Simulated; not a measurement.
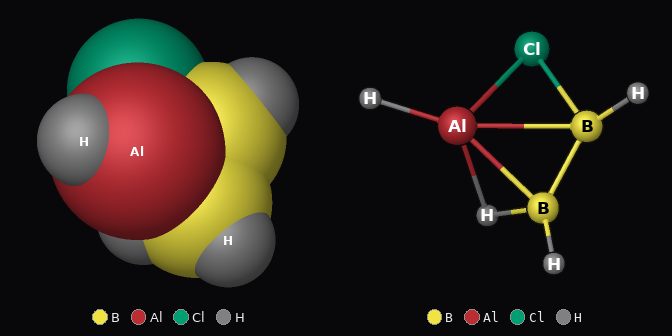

Two views of one molecule.

The computed structure is the end point of a PBE0-D4/def2-TZVP optimisation. No frequency run is at hand to confirm it as a minimum.

Description:

The molecule is AlB2ClH4. The point group is C1.

More results for the same structure follow; atom numbers are the same in all pictures, views and colours differ.

### Geometry

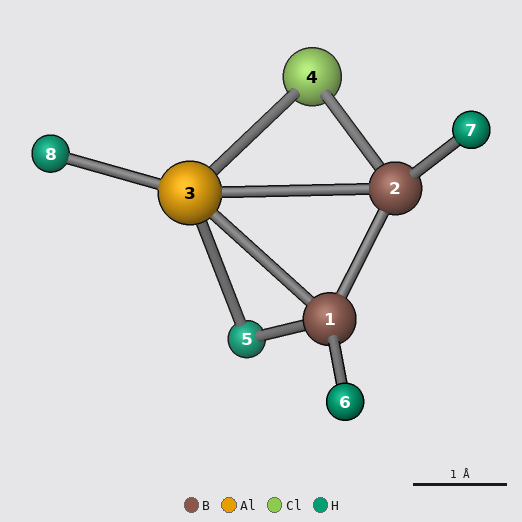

No frequency run is at hand to confirm it as a minimum.

What are the angles B1–B2–Al3, B1–Al3–H5, B1–Al3–H8, B2–B1–Al3, B2–Al3–H5, B2–Cl4–Al3, Al3–B1–H6, Cl4–B2–H7, Cl4–Al3–H5, Cl4–Al3–H8, H5–B1–H6, H5–Al3–H8?

```tsv
angle	degrees
B1–B2–Al3	62.1
B1–Al3–H5	37.5
B1–Al3–H8	153.6
B2–B1–Al3	74.5
B2–Al3–H5	71.8
B2–Cl4–Al3	62.8
Al3–B1–H6	129.6
Cl4–B2–H7	107.7
Cl4–Al3–H5	92.0
Cl4–Al3–H8	113.9
H5–B1–H6	114.3
H5–Al3–H8	122.7
```

### Electronic properties

No frequency run is at hand to confirm it as a minimum. Properties computed with RKS PBE0-D4/def2-TZVPP.

Question: What is the dispersion correction?

Answer: −14.7 kJ/mol.

Question: Give the HOMO energy (Kohn–Sham orbital) at this level.

Answer: −6.63 eV.

Question: Give the HOMO–LUMO gap at this level.

Answer: 5.26 eV.

### Dipole moment

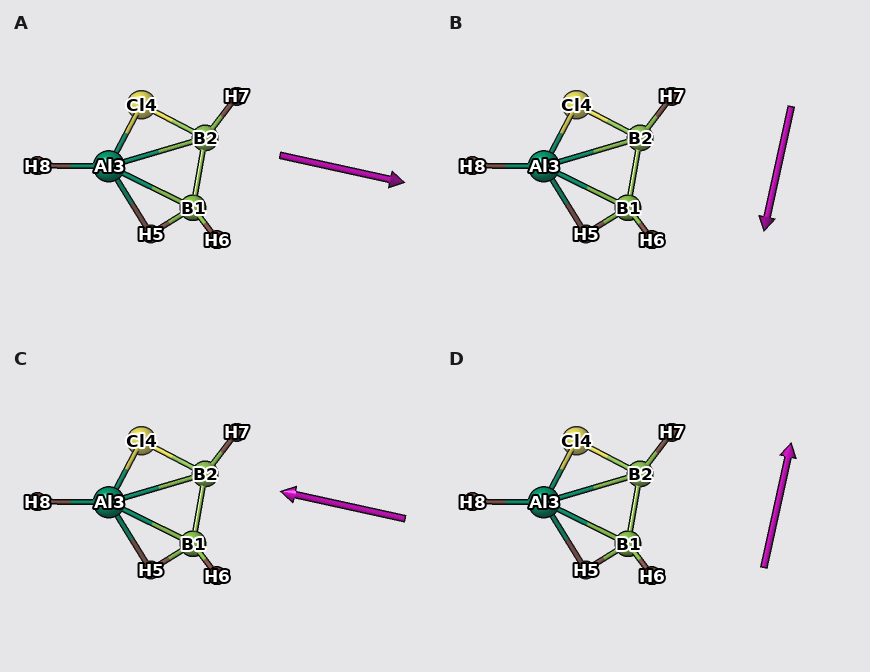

The same molecule four times, each with an arrow. No frequency run is at hand to confirm it as a minimum. Properties computed with RKS PBE0-D4/def2-TZVP.

Question: Which arrow points along the dipole moment, from the negative to the positive end?

Answer: C. The dipole moment is 2.08 D; it points from the side of H6 to the side of H8 (the outermost atoms at the two ends).

### Charges

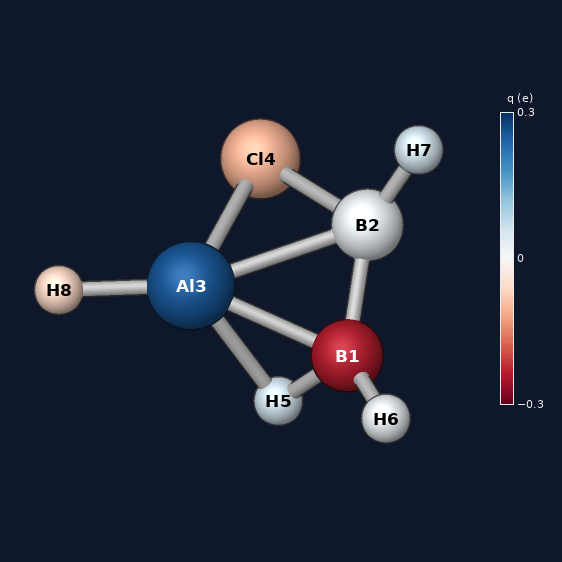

Atoms are coloured by their Mulliken charges. No frequency run is at hand to confirm it as a minimum. Method: RKS PBE0-D4/def2-TZVP.

Question: Which atom carries the highest charge (most positive or least negative)?

Answer: Al3 (0.25 e).

Question: And the lowest?

Answer: B1 (−0.23 e).

Give the Mulliken charges atom by atom.

```json
{"atom": "B1", "value (e)": "−0.23"}
{"atom": "B2", "value (e)": "0.02"}
{"atom": "Al3", "value (e)": "0.25"}
{"atom": "Cl4", "value (e)": "−0.10"}
{"atom": "H5", "value (e)": "0.05"}
{"atom": "H6", "value (e)": "0.02"}
{"atom": "H7", "value (e)": "0.05"}
{"atom": "H8", "value (e)": "−0.06"}
```

Mulliken values depend strongly on the basis set and can even reverse the polarity of a bond.

Wall-clock times with 8 atoms in the input: PBE0-D4/def2-TZVPP, 4.3 s; PBE0-D4/def2-TZVP, 31 s. They ran on 2 threads of Intel Xeon 6975P-C. Launch command: `dft run in.yaml --threads 2 --pin off --events-out ev --progress --plain --max-ram 4352MiB`. This isn't a like-for-like benchmark. The hosts were shared, so the times are rough. The program was a development build.
